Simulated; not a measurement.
```xyz
12

Al    0.9958    0.4773    0.7816
Cl    0.1421    1.7147    2.2449
C     1.0409    0.9923   -1.0769
Cl    2.1063   -1.1527    1.4970
H    -1.5436   -0.1129    0.7163
C    -1.4866   -1.0619    0.1754
H     1.1282    0.1216   -1.7304
H     1.9089    1.6325   -1.2632
H     0.1492    1.5575   -1.3566
H    -1.6183   -0.8857   -0.8905
H    -2.2835   -1.7019    0.5529
H    -0.5395   -1.5810    0.3494
```

The reactant side of a reaction path; geometry: PBE0-D4/def2-TZVP.

Method: RKS PBE0-D4/def2-TZVPP.

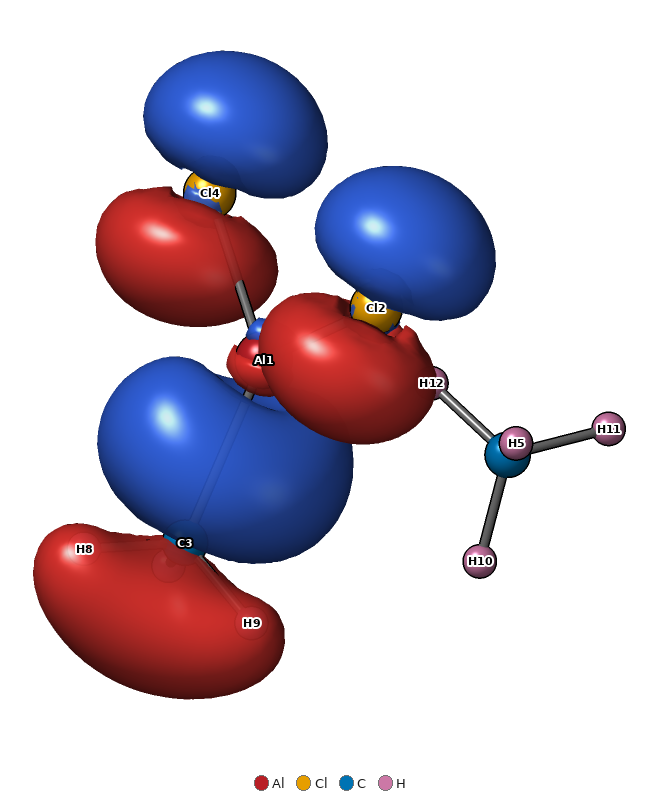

CH3AlCl2···CH4. The HOMO at ±0.1 Å⁻³ᐟ² (red and blue are the two phases), seen at a tilt.

Q: What is the character of this orbital?

A: Its weight (Hirshfeld) is mainly on C3 (about 35 %), Cl2 (about 20 %), Cl4 (about 20 %) and Al1 (about 15 %). Its energy is −8.71 eV.

The PBE0-D4/def2-TZVPP run behind this (12 atoms in its input) needed 2 s of wall time on 8 threads of Intel Xeon Platinum 8488C. The host was shared, and the program was a development build.
